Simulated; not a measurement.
# MoS2 sheet: levels of theory, part 3 of 3

Aim: for MoS2 sheet, compare levels of theory; the runs are relaxing the atoms, single point and relaxing cell and atoms.

DFT PBE, scalar-relativistic, plane waves, PAW, and further levels as typed in the inputs.

**8. Single point**

It takes the final geometry of step 7.

Contents of input.yaml:

```yaml
crystal:
  lattice:
    - [3.1846759873, 0.0, 0.0]
    - [-1.5923379937, 2.7580103079, 0.0]
    - [0.0, 0.0, 19.13]
  atoms:
    - { symbol: S, position: [0.6666666667, 0.3333333333, 0.4183110246] }
    - { symbol: Mo, position: [0.0, 0.0, 0.5] }
    - { symbol: S, position: [0.6666666667, 0.3333333333, 0.5816889754] }
scf:
  occupations: { method: fixed }
  n_extra_bands: 4
output:
  eigenvalues: true
  write_density: true
  write_potential: true
  elf: true
  volumetric_format: npy
kpoints:
  mp_grid: { grid: [12, 12, 1] }
efield:
  axis: 3
  dipole_correction: true
hamiltonian:
  xc: pbe
```

Launch:

```bash
$ dft run input.yaml --threads 4 --pin off --max-ram 11264MiB --backend cpu --events-out ev --progress --plain --runs-dir out
```

Standard output (excerpt; [...] marks lines left out):

```text
[...]
WARN: The output density's exchange-correlation potential varies sharply where the density is thin. Do not read a vacuum level from v_tot or v_xc, or from such a field of the output density. On a cell that repeats whose density bears no net charge and no dipole along the vacuum's axis use [...]
SCF converged after 7 iterations
Stability not checked: this state was not tested for a lower state beside it, because the mixer in use, unlike msr1, does not test its closes by its own steps (another_mixer; see scf.mixing.algorithm and scf.lower_state_search)
Free energy (F): -6762.816056 eV
[...]
E sigma→0 (E₀):  -6762.816056 eV
Fermi energy:    -0.781347 eV
Dipole field:    D = -0.000001 V/Å  (p = -0.000001 e·Å, saw-weighted, corrected)
Work function:   Φ+ = 5.9404 eV   Φ− = 5.9404 eV
Levels:          The Fermi level and band energies are counted from a zero that moves with the ramp; work functions are not
[...]
--- Band table (eV; the first three rows and the last of 19) ---
  k-point 0: bands = ["-61.6552", "-35.7901", "-35.5853", "-35.5853", "-14.8589", "-13.5545", "-6.3736", "-3.3895", "-3.3895", "-2.5467", "-2.2857", "-2.2857", "-0.7813", "1.9724", "1.9724", "2.2201", "2.2201"]
[...]
```

It took 1.9 s on 4 threads of Arm Neoverse V1, shared host; peak memory 0.41 GiB.

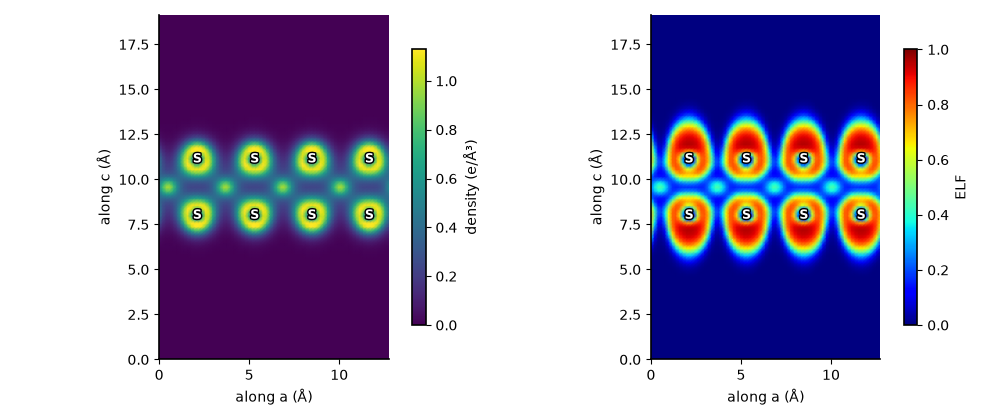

Density (left) and ELF (right) in a lattice plane of the grid's cell (edges 3.18 and 19.13 Å, at 0.333 of the third edge), which holds S. Only atoms in the plane are labelled. Both are smooth fields of the valence electrons: close to the nuclei they are not physical.

Maxima of ELF outside the ion cores: 0.95 beside S, off the lines to its neighbours, 0.8 Å from S.

**9. Single point: HSE06, mesh 6×6×1**

It takes the final geometry of step 2.

Contents of input.yaml:

```yaml
crystal:
  lattice:
    - [3.16, 0.0, 0.0]
    - [-1.58, 2.736640276, 0.0]
    - [0.0, 0.0, 19.13]
  atoms:
    - { symbol: S, position: [0.6666666667, 0.3333333333, 0.4178803583] }
    - { symbol: Mo, position: [0.0, 0.0, 0.5000000312] }
    - { symbol: S, position: [0.6666666667, 0.3333333333, 0.5821196106] }
scf:
  occupations: { method: fixed }
  n_extra_bands: 4
output:
  eigenvalues: true
kpoints:
  mp_grid: { grid: [6, 6, 1] }
efield:
  axis: 3
  dipole_correction: true
hamiltonian:
  xc: hse06
```

Launch:

```bash
$ dft run input.yaml --threads 4 --pin off --max-ram 11264MiB --backend cpu --events-out ev --progress --plain --runs-dir out
```

Standard output (excerpt; [...] marks lines left out):

```text
Warning: RAYON_NUM_THREADS=4 ignored (pool sized by the plan → 4); use --threads N
scf.n_extra_bands = 4 over 13 filled bands (N_el = 26.0): the run solves 17 bands
[...]
Pseudopotentials: kind: paw
Pseudopotential: S, paw, valence charge 6, recommended cutoff 420 eV (normal), S.paw
Pseudopotential: Mo, paw, valence charge 14, recommended cutoff 420 eV (normal), Mo.paw
Functional definition: HSE06
[...]
Fermi energy:    -1.102213 eV
Dipole field:    D = 0.000006 V/Å  (p = 0.000006 e·Å, saw-weighted, corrected)
Work function:   Φ+ = 6.3478 eV   Φ− = 6.3479 eV
Levels:          The Fermi level and band energies are counted from a zero that moves with the ramp; work functions are not
[...]
--- Band table (eV; the first three rows and the last of 7) ---
  k-point 0: bands = ["-65.9691", "-38.7122", "-38.4348", "-38.4348", "-16.8611", "-15.4237", "-7.5368", "-4.0775", "-4.0775", "-3.2938", "-2.7377", "-2.7377", "-1.2435", "2.4503", "2.4503", "2.6703", "2.6703"]
[...]
```

Run time: 13 s. Hardware: 4 threads of Arm Neoverse V1, shared host; peak memory 1.6 GiB.

**10. Single point: PBE0**

It takes the final geometry of step 2.

Changes to input.yaml since step 9:

```diff
@@ -20,2 +20,2 @@
 hamiltonian:
-  xc: hse06
+  xc: pbe0
```

Launch:

```bash
$ dft run input.yaml --threads 4 --pin off --max-ram 11264MiB --backend cpu --events-out ev --progress --plain --runs-dir out
```

Standard output (excerpt; [...] marks lines left out):

```text
Warning: RAYON_NUM_THREADS=4 ignored (pool sized by the plan → 4); use --threads N
scf.n_extra_bands = 4 over 13 filled bands (N_el = 26.0): the run solves 17 bands
[...]
Pseudopotentials: kind: paw
Pseudopotential: S, paw, valence charge 6, recommended cutoff 420 eV (normal), S.paw
Pseudopotential: Mo, paw, valence charge 14, recommended cutoff 420 eV (normal), Mo.paw
Functional definition: PBE0
[...]
Fermi energy:    -1.449208 eV
Dipole field:    D = 0.000017 V/Å  (p = 0.000015 e·Å, saw-weighted, corrected)
Work function:   Φ+ = 6.6963 eV   Φ− = 6.6967 eV
Levels:          The Fermi level and band energies are counted from a zero that moves with the ramp; work functions are not
[...]
--- Band table (eV; the first three rows and the last of 7) ---
  k-point 0: bands = ["-66.4202", "-39.1528", "-38.8767", "-38.8767", "-17.2966", "-15.8552", "-7.9735", "-4.4789", "-4.4789", "-3.6889", "-3.1014", "-3.1014", "-1.6088", "2.8058", "2.8058", "3.0376", "3.0376"]
[...]
```

Wall time 13 s (4 threads of Arm Neoverse V1, shared host); peak memory 1.6 GiB.

**11. The runs side by side**

The summary covers parts 1 to 3.

```
step                         level  set   k mesh  energy above the lowest (eV)  gap on the mesh (eV)   time
   2                           PBE    A  12×12×1                         0.006                  1.76  4.5 s
   3                           PBE    A  12×12×1                         0.005                  1.76  1.6 s
   4                           LDA    B  12×12×1                           n/a                  1.76  1.6 s
   5                        r2SCAN    C  12×12×1                           n/a                  1.87  4.7 s
   6  PBE with spin-orbit coupling    D  12×12×1                           n/a                  1.69  9.3 s
   7                           PBE    E  12×12×1                           n/a                   n/a    5 s
   8                           PBE    A  12×12×1                         0.000                  1.66  1.9 s
   9                         HSE06    F    6×6×1                           n/a                  2.24   13 s
  10                          PBE0    G    6×6×1                           n/a                  2.91   13 s
```

Energies compare only among runs of one formula, size, charge, level and basis; each such set counts from its lowest member. The letters name the sets, whose settings differ as the inputs show.

**Reading.** The rows set the runs side by side; convergence of the settings was not tested in this session.
